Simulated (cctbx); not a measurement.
# What bonding does to the structure factors of TlFeCl₃

TlFeCl₃ (space group P6₃/mmc, No. 194); a = 7.121 Å and c = 5.786 Å. Static structure factors of the conventional cell, from a density by PBE in GPAW (a 450 eV cutoff and 3 × 3 × 3 k-points), are set against those of free spherical atoms at the same places. The cell and the atoms were relaxed with PBE first. The run is spin-polarised and started ferromagnetic. The right panel gives the relative changes of the structure factors for X-rays and for electrons, without the weakest reflections.

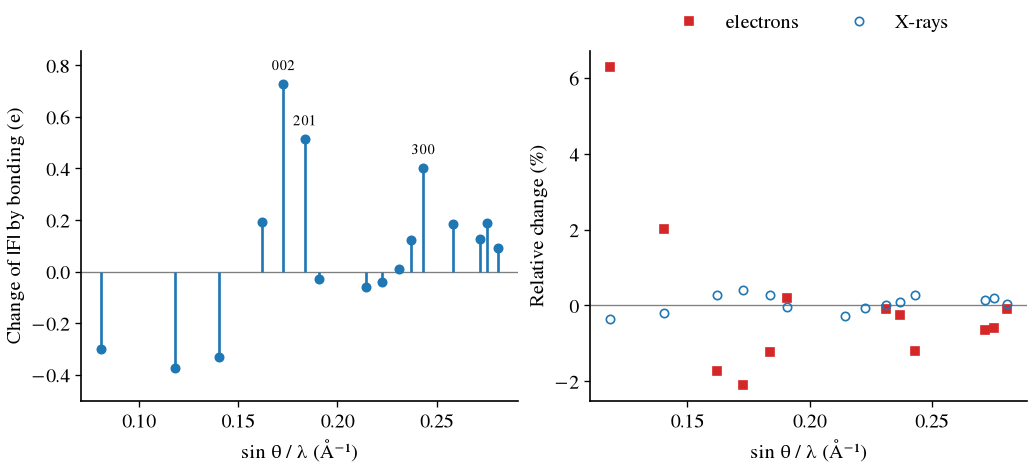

Among the reflections shown the largest change is on 002: |F| goes from 177.28 to 178.00 e, a change of +0.4 %. Electrons feel the nuclei and the electrons together, and at low angles the two nearly cancel, so the same change of density weighs more: for electrons the structure factor of 101 changes by 6.3 %, for X-rays by −0.4 %.

The structure is taken as given: this run doesn't tell whether it is the form that the compound takes at room conditions.

Unless a measurement is named, the values are calculated.

Measured cost of this study's runs, whether or not they are used above (TlFeCl3), on shared hosts:

| program | run | level | atoms | k-mesh | cutoff | hardware | wall time |
| --- | --- | --- | --- | --- | --- | --- | --- |
| GPAW | SCF and density | PBE, spin-polarised | 10 | 3×3×3 | 450 eV | 4 MPI ranks of Arm Neoverse V1 | 57 s |
| cctbx | structure factors | – | – | – | – | 1 thread of Arm Neoverse V1 | 0.35 s |

Each time is that of one step. Some steps read the files of earlier runs, which need not all be listed here.
